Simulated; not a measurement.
**Geometry relaxation of SnH5BrO**

SnH5BrO, computed with RKS PBE0/def2-SVP.

The input holds or restrains some coordinates. It belongs to a series of runs on one base structure; here: pulled along the bonds that form and break, towards end A.

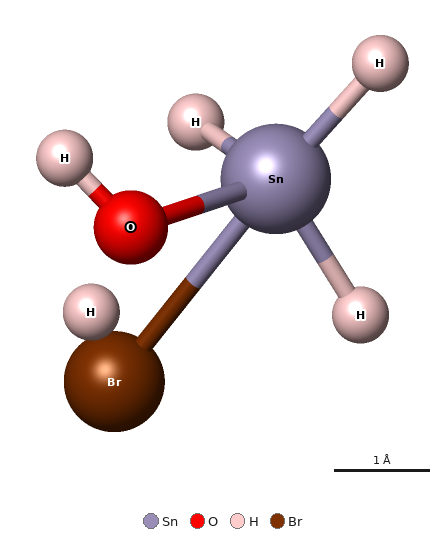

The input geometry (ball-and-stick view, seen at a tilt). Sticks mark near contacts. Bond lengths as drawn: Br–Sn 2.89 Å, H–O 1.01 Å, H–Sn 1.74 Å and O–Sn 2.31 Å.

**The input**
```yaml
crystal:
  periodic: [false, false, false]
  atoms:
    - { symbol: Sn, position_ang: [0.0, 0.0, 0.0] }
    - { symbol: O, position_ang: [0.0, 0.0, 2.31] }
    - { symbol: H, position_ang: [-0.9095, -0.2814, 2.6471] }
    - { symbol: H, position_ang: [1.6408, 0.0, -0.5794] }
    - { symbol: H, position_ang: [-0.8195, 1.4198, -0.5794] }
    - { symbol: H, position_ang: [-0.8195, -1.4198, -0.5794] }
    - { symbol: Br, position_ang: [1.5084, -2.2905, 0.9113] }
    - { symbol: H, position_ang: [0.7248, -1.1007, 2.1414] }
basis:
  gaussian: { orbitals: def2-SVP }
hamiltonian:
  xc: pbe0
relax:
  f_tol: 0.15
  max_steps: 25
  restrain:
    - { distance: [0, 6], at: 3.79, k: 30.0 }
    - { distance: [7, 1], at: 2.21, k: 30.0 }
    - { distance: [0, 1], at: 1.96, k: 30.0 }
    - { distance: [7, 6], at: 1.55, k: 30.0 }
```

Run on 2 threads of Arm Neoverse V1, 24 GiB of memory available, shared host.

Command:
```bash
dft run input.yaml --threads 2 --pin off --max-ram 3072MiB --backend cpu --events-out ev --progress --plain --runs-dir out
```

**Output**
```
The last accepted step is kept in [file] (removed where the run ends without a failure and the disk answers)
Engine: dft, aarch64-unknown-linux-gnu
Functional definition: PBE0
  parameter a = 0.25
  parameter kappa = 0.804
  parameter beta = 0.06672455060314922
  exchange = (1 - a)*pbe_x(kappa = kappa, mu = beta*pi^2/3) + a*exact_x
  correlation = pbe_c(beta = beta)
1114 factors; integrals over basis functions are off by at most 3.2e-4 eV
mean field evaluation 1: about -77981.3096 eV, gradient 4.1e1 eV
mean field evaluation 2: about -77971.3455 eV, gradient 8.1e1 eV
mean field evaluation 4: about -77984.4663 eV, gradient 3.6e0 eV
mean field evaluation 8: about -77984.5149 eV, gradient 8.1e-2 eV
mean field evaluation 16: about -77984.5149 eV, gradient 6.1e-5 eV
mean field -77984.51489312 eV, -2865.8780625193 hartree, gradient 6.1e-5 eV, S^2 0.000000; 0 other end points of the search recorded, 0 dependent functions left out
the calculation of the forces begins
reference -77984.51492195 eV, -2865.8780635788 hartree; 35, 35 occupied and 62, 62 virtual orbitals, 1114 factors
relax step   1: F+E_penalty+E_count = -77984.51489312 eV  Δ(F+E_penalty+E_count) = +0.000e0 eV  max|allowed force component| = 2.220e0 eV/Å  E_restraint = 27.29480312 eV  max|allowed force component, restraints' pulls added| = 2.707e1 eV/Å  Δτ_max = 0.0000 Å  (26 SCF iters, accepted)
  distance Sn 0 - Br 6 = 2.8900 Å
  distance H 7 - O 1 = 1.3286 Å
  distance Sn 0 - O 1 = 2.3100 Å
  distance H 7 - Br 6 = 1.8822 Å
these checks for a lower state are left out or cut short: starts, cluster_reference, orbital_swaps, neighbouring_geometries, increment
1114 factors; integrals over basis functions are off by at most 3.7e-4 eV
mean field -77984.34336412 eV, -2865.8717589448 hartree, gradient 8.3e-6 eV, S^2 0.000000; 0 other end points of the search recorded, 0 dependent functions left out
[... from here on the field's lines of each further geometry are left out, up to the last ...]
relax step   2: F+E_penalty+E_count = -77984.34336412 eV  Δ(F+E_penalty+E_count) = +1.715e-1 eV  max|allowed force component| = 3.102e0 eV/Å  E_restraint = 11.59695500 eV  max|allowed force component, restraints' pulls added| = 1.918e1 eV/Å  Δτ_max = 0.1945 Å  (34 SCF iters, accepted)
relax step   3: F+E_penalty+E_count = -77984.48169525 eV  Δ(F+E_penalty+E_count) = -1.383e-1 eV  max|allowed force component| = 3.888e0 eV/Å  E_restraint = 3.41899848 eV  max|allowed force component, restraints' pulls added| = 8.966e0 eV/Å  Δτ_max = 0.1949 Å  (29 SCF iters, accepted)
relax step   4: F+E_penalty+E_count = -77984.97215841 eV  Δ(F+E_penalty+E_count) = -4.905e-1 eV  max|allowed force component| = 2.474e0 eV/Å  E_restraint = 0.33636289 eV  max|allowed force component, restraints' pulls added| = 2.790e0 eV/Å  Δτ_max = 0.1948 Å  (28 SCF iters, accepted)
relax step   5: F+E_penalty+E_count = -77985.34391922 eV  Δ(F+E_penalty+E_count) = -3.718e-1 eV  max|allowed force component| = 1.314e0 eV/Å  E_restraint = 0.03665856 eV  max|allowed force component, restraints' pulls added| = 7.140e-1 eV/Å  Δτ_max = 0.1942 Å  (27 SCF iters, accepted)
relax step   6: F+E_penalty+E_count = -77985.29459046 eV  Δ(F+E_penalty+E_count) = +4.933e-2 eV  max|allowed force component| = 1.278e0 eV/Å  E_restraint = 0.03331898 eV  max|allowed force component, restraints' pulls added| = 7.852e-1 eV/Å  Δτ_max = 0.2000 Å  (28 SCF iters, rejected (line search))
relax step   7: F+E_penalty+E_count = -77985.37952681 eV  Δ(F+E_penalty+E_count) = -3.561e-2 eV  max|allowed force component| = 1.121e0 eV/Å  E_restraint = 0.03825488 eV  max|allowed force component, restraints' pulls added| = 7.179e-1 eV/Å  Δτ_max = 0.0959 Å  (28 SCF iters, accepted)
relax step   8: F+E_penalty+E_count = -77985.39546136 eV  Δ(F+E_penalty+E_count) = -1.593e-2 eV  max|allowed force component| = 9.971e-1 eV/Å  E_restraint = 0.04231980 eV  max|allowed force component, restraints' pulls added| = 3.289e-1 eV/Å  Δτ_max = 0.1000 Å  (28 SCF iters, accepted)
the calculation of the forces begins
reference -77985.40025577 eV, -2865.9105989965 hartree; 35, 35 occupied and 62, 62 virtual orbitals, 1114 factors
relax step   9: F+E_penalty+E_count = -77985.40022509 eV  Δ(F+E_penalty+E_count) = -4.764e-3 eV  max|allowed force component| = 1.005e0 eV/Å  E_restraint = 0.04367275 eV  max|allowed force component, restraints' pulls added| = 6.561e-2 eV/Å  Δτ_max = 0.0424 Å  (28 SCF iters, accepted)
```

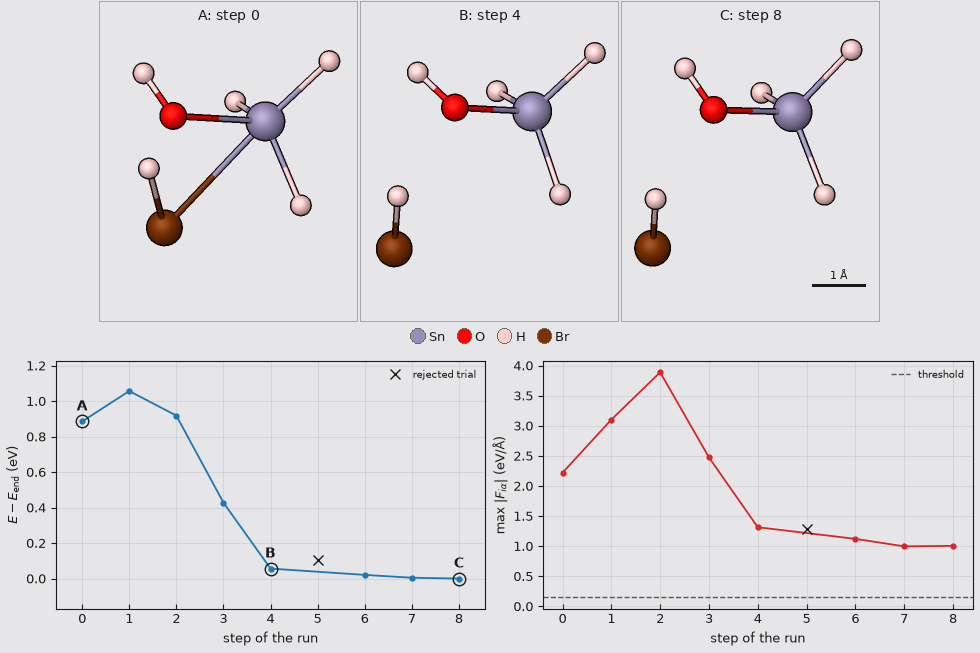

Frames of the restrained relaxation (ball-and-stick view, seen at a tilt) above the curves, on which the letters mark them (the first geometry is step 0 here and step 1 in the log).

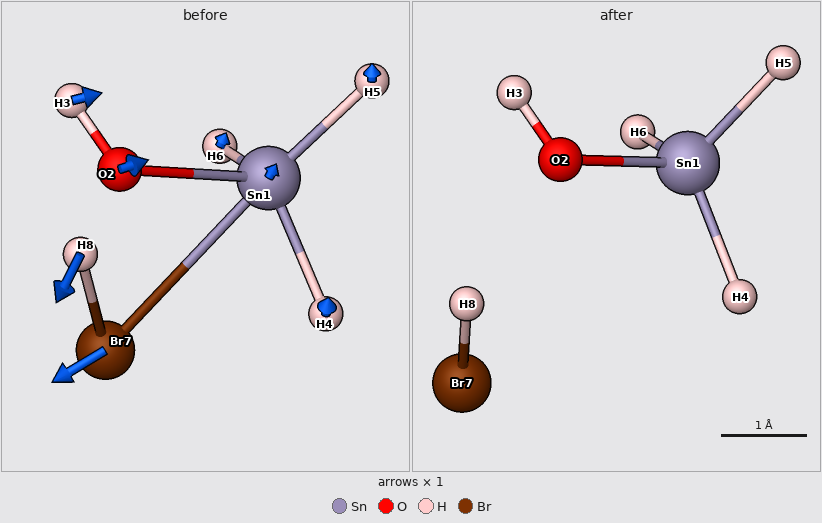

Before (left) and after (right) the restrained relaxation, at one scale (ball-and-stick view, seen at a tilt). The blue arrows give the displacements, at true length. The energy falls by 0.885 eV in 8 geometry steps. Largest force component: 2.2 eV/Å at the start, 1 eV/Å at the end. The line search rejected the trial step at point 5 (counted from 0) and went back. The largest move after the best rigid fit is that of Br7, 0.75 Å. By element the largest moves are Br 0.75 Å, H 0.71 Å, O 0.40 Å, Sn 0.21 Å. Among the contacts that change: Sn1–Br7 2.890 → 3.794 Å, Br7–H8 1.882 → 1.502 Å, Sn1–O2 2.310 → 1.981 Å, O2–H3 1.010 → 0.963 Å. Bonds break: Sn1–Br7 (2.89 → 3.79 Å). Among the angles that change: O2–Sn1–H4 109.4° → 103.2°, H4–Sn1–H6 109.5° → 114.6°, Sn1–O2–H3 109.5° → 113.9°. (Atoms are counted from 1 in the order of the input.)

```
  distance Sn 0 - Br 6 = 3.7940 Å
  distance H 7 - O 1 = 2.1989 Å
  distance Sn 0 - O 1 = 1.9806 Å
  distance H 7 - Br 6 = 1.5015 Å
1114 factors; integrals over basis functions are off by at most 5.4e-4 eV
mean field -77985.40022509 eV, -2865.9105978693 hartree, gradient 2.6e-5 eV, S^2 0.000000; 1 other end points of the search recorded, 0 dependent functions left out
the calculation of the forces begins
reference -77985.40025577 eV, -2865.9105989965 hartree; 35, 35 occupied and 62, 62 virtual orbitals, 1114 factors
Total energy: -77985.40025577 eV, -2865.9105989965 hartree
Atom 0 at    -0.148872     0.146280    -0.034021 Å, force    -0.078322     0.111093    -0.663788 eV/Å
Atom 1 at    -0.091112     0.129359     1.945685 Å, force     0.276264    -0.293884     0.640212 eV/Å
Atom 2 at    -0.942341    -0.046412     2.359614 Å, force    -0.053023     0.009274     0.014510 eV/Å
Atom 3 at     1.493469     0.226565    -0.468767 Å, force     0.003620     0.002869    -0.006195 eV/Å
Atom 4 at    -1.002870     1.566006    -0.486110 Å, force    -0.011703    -0.002509     0.001095 eV/Å
Atom 5 at    -0.962088    -1.257171    -0.579671 Å, force    -0.000745    -0.004116    -0.007617 eV/Å
Atom 6 at     1.793701    -2.788037     1.384061 Å, force    -0.526064     1.005256     0.790226 eV/Å
Atom 7 at     1.185613    -1.649191     2.150809 Å, force     0.389972    -0.827984    -0.768441 eV/Å
Dipole moment:    -0.412750     0.185369    -0.137978 e Å
```

**Trajectory as extended XYZ (Å, eV, eV/Å), 9 frames, from step=1 to step=9**
```
8
Properties=species:S:1:pos:R:3:forces:R:3 step=1 energy=-77984.51489
Sn    0.0000    0.0000    0.0000    0.4740  -0.5230  -0.4658
O     0.0000    0.0000    2.3100   -0.3539  -2.2202  -1.2777
H    -0.9095   -0.2814    2.6471    1.6606   0.3924  -0.5795
H     1.6408    0.0000   -0.5794   -0.5493   0.6648   0.1463
H    -0.8195    1.4198   -0.5794   -0.0913   0.0781   0.6659
H    -0.8195   -1.4198   -0.5794   -0.2533   0.6053   0.2174
Br    1.5084   -2.2905    0.9113   -0.0487  -0.1324   1.6284
H     0.7248   -1.1007    2.1414   -0.8382   1.1349  -0.3349
8
Properties=species:S:1:pos:R:3:forces:R:3 step=2 energy=-77984.34336
Sn   -0.0904    0.1386    0.0147    1.7861  -3.1016   0.4816
O    -0.0721    0.0931    2.2249   -0.4568  -1.4204  -1.0846
H    -0.9028   -0.2770    2.6439    1.1385   0.6187  -0.8876
H     1.6273    0.0092   -0.5753   -1.2708   0.5570   0.6334
H    -0.8269    1.4315   -0.5753   -1.0414   1.7632  -0.2313
H    -0.8208   -1.4069   -0.5748    0.1044   1.1608   0.5233
Br    1.5889   -2.4153    1.0369   -0.7413   0.9966   1.8621
H     0.8222   -1.2459    2.0765    0.4812  -0.5743  -1.2969
8
Properties=species:S:1:pos:R:3:forces:R:3 step=3 energy=-77984.48169
Sn   -0.1445    0.2094    0.0400    2.1387  -3.8883   0.5205
O    -0.1548    0.1985    2.1475   -0.4485  -0.9743  -0.4227
H    -0.8942   -0.2674    2.6284    0.8814   0.7334  -1.1068
H     1.6036    0.0160   -0.5615   -1.4534   0.5667   0.7711
H    -0.8471    1.4661   -0.5839   -1.2863   2.2392  -0.6570
H    -0.8167   -1.3865   -0.5646    0.1290   1.2848   0.5704
Br    1.6477   -2.5059    1.1262   -0.8544   1.2115   1.6530
H     0.9316   -1.4029    2.0395    0.8934  -1.1731  -1.3285
8
Properties=species:S:1:pos:R:3:forces:R:3 step=4 energy=-77984.97216
Sn   -0.1836    0.2334    0.0429    1.5005  -2.4739  -0.6046
O    -0.2045    0.2505    2.0505   -0.1584  -0.5741   0.6408
H    -0.8793   -0.2403    2.5718    0.4802   0.5093  -0.9021
H     1.5313    0.0456   -0.5182   -1.0405   0.4719   0.6173
H    -0.8913    1.5439   -0.6072   -0.7126   1.2042  -0.2854
H    -0.8173   -1.3269   -0.5377   -0.0866   0.7995   0.3629
Br    1.7346   -2.6376    1.2405   -0.7061   1.0373   1.0466
H     1.0357   -1.5412    2.0290    0.7234  -0.9742  -0.8755
8
Properties=species:S:1:pos:R:3:forces:R:3 step=5 energy=-77985.34392
Sn   -0.1562    0.1556   -0.0445   -0.3314   0.0620  -0.4462
O    -0.1236    0.1941    1.9350   -0.4853  -0.6807   1.3142
H    -0.8995   -0.1724    2.4167    0.7094   0.4449  -0.6767
H     1.4844    0.1968   -0.4056    0.3041  -0.0144  -0.1389
H    -0.9369    1.5878   -0.5686   -0.0796  -0.0034  -0.0014
H    -0.9871   -1.2635   -0.5057   -0.0254  -0.0021  -0.0976
Br    1.8161   -2.7491    1.3605   -0.6473   1.0165   0.7876
H     1.1283   -1.6219    2.0837    0.5556  -0.8228  -0.7410
8
Properties=species:S:1:pos:R:3:forces:R:3 step=6 energy=-77985.29459 accepted=F
Sn   -0.1855    0.1475    0.0151    0.3320   0.2858  -1.2366
O    -0.0647    0.1834    1.9893    0.2529  -0.2298   0.2728
H    -0.9181   -0.1568    2.2493   -0.4527  -0.1719   0.7852
H     1.4589    0.2117   -0.3815    0.1657   0.0020  -0.1539
H    -0.9920    1.5653   -0.5161   -0.0854   0.0086   0.0912
H    -0.9659   -1.2527   -0.5824   -0.0668  -0.0226   0.1529
Br    1.6853   -2.8374    1.4207   -0.3153   1.2784   0.7155
H     1.3076   -1.5336    2.0772    0.1696  -1.1506  -0.6271
8
Properties=species:S:1:pos:R:3:forces:R:3 step=7 energy=-77985.37953
Sn   -0.1485    0.1544   -0.0230   -0.1157   0.1136  -0.6567
O    -0.1123    0.1559    1.9594   -0.4740  -0.5017   0.9718
H    -0.9611   -0.1183    2.3670    0.7179   0.2551  -0.3624
H     1.5015    0.1985   -0.4302    0.0153   0.0026  -0.0235
H    -0.9704    1.5754   -0.5352    0.0051  -0.0258   0.0464
H    -0.9836   -1.2497   -0.5291    0.0002  -0.0130  -0.0429
Br    1.7834   -2.7936    1.3744   -0.5060   1.1213   0.7652
H     1.2165   -1.5952    2.0883    0.3572  -0.9520  -0.6980
8
Properties=species:S:1:pos:R:3:forces:R:3 step=8 energy=-77985.39546
Sn   -0.1523    0.1527   -0.0392   -0.0587   0.1119  -0.6356
O    -0.0870    0.1374    1.9401    0.5166  -0.2215   0.5316
H    -0.9198   -0.0823    2.3576   -0.3289  -0.0445   0.1412
H     1.4926    0.2305   -0.4619    0.0076  -0.0002  -0.0321
H    -1.0021    1.5711   -0.5039   -0.0108  -0.0072   0.0145
H    -0.9699   -1.2526   -0.5694   -0.0045  -0.0161  -0.0257
Br    1.7873   -2.7805    1.3858   -0.5338   0.9971   0.8116
H     1.1765   -1.6489    2.1626    0.4125  -0.8195  -0.8053
8
Properties=species:S:1:pos:R:3:forces:R:3 step=9 energy=-77985.40023
Sn   -0.1489    0.1463   -0.0340   -0.0783   0.1111  -0.6638
O    -0.0911    0.1294    1.9457    0.2763  -0.2939   0.6402
H    -0.9423   -0.0464    2.3596   -0.0530   0.0093   0.0145
H     1.4935    0.2266   -0.4688    0.0036   0.0029  -0.0062
H    -1.0029    1.5660   -0.4861   -0.0117  -0.0025   0.0011
H    -0.9621   -1.2572   -0.5797   -0.0007  -0.0041  -0.0076
Br    1.7937   -2.7880    1.3841   -0.5261   1.0053   0.7902
H     1.1856   -1.6492    2.1508    0.3900  -0.8280  -0.7684
```

**Results in brief**

| quantity | value |
| --- | --- |
| outcome | converged under the restraints of the input |
| total energy | −77985.4003 eV |
| mean-field energy | −77985.4003 eV |
| largest force (length of the vector) at the end, held atoms and coordinates included | 1.383 eV/Å |
| wall time | 31 s (CPU time 59 s) |
| peak memory | 0.23 GiB |
